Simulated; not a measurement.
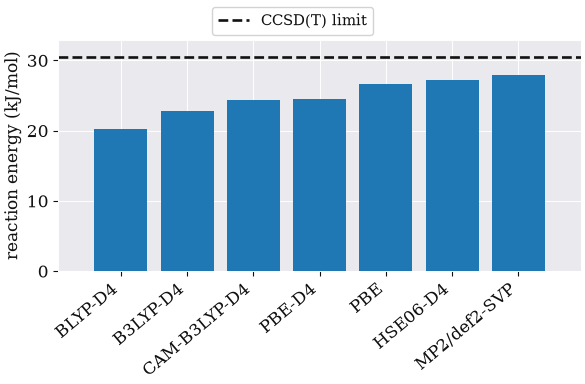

Electronic reaction energy of C₂H₇NO (NCCO) + BSiH₅O (OB[SiH3]) → CH₇BO₂Si (OCOB[SiH3]) + CH₅N (CN) (SMILES in brackets) at several levels (functionals in def2-TZVPP unless a basis is named), isolated molecules at PBE0-D4 triple-zeta geometries, minima by their frequencies, no zero-point or thermal terms. The line is frozen-core CCSD(T) at the basis limit (MP2 extrapolated from triple and quadruple zeta, plus CCSD(T) less MP2 in a smaller set). No dispersion term is added to PBE. The distance of MP2/def2-SVP to the limit includes basis error.

**What range do the values span, the line included?**

From 20.2 kJ/mol (BLYP-D4) to 30.5 kJ/mol (CCSD(T) limit).

**Which level comes closest to the line (CCSD(T) limit), and which misses most?**

Closest MP2/def2-SVP (28.0 kJ/mol), against 30.5 kJ/mol; farthest BLYP-D4 (20.2 kJ/mol).

Known limits of this run: one conformer of each flexible molecule.
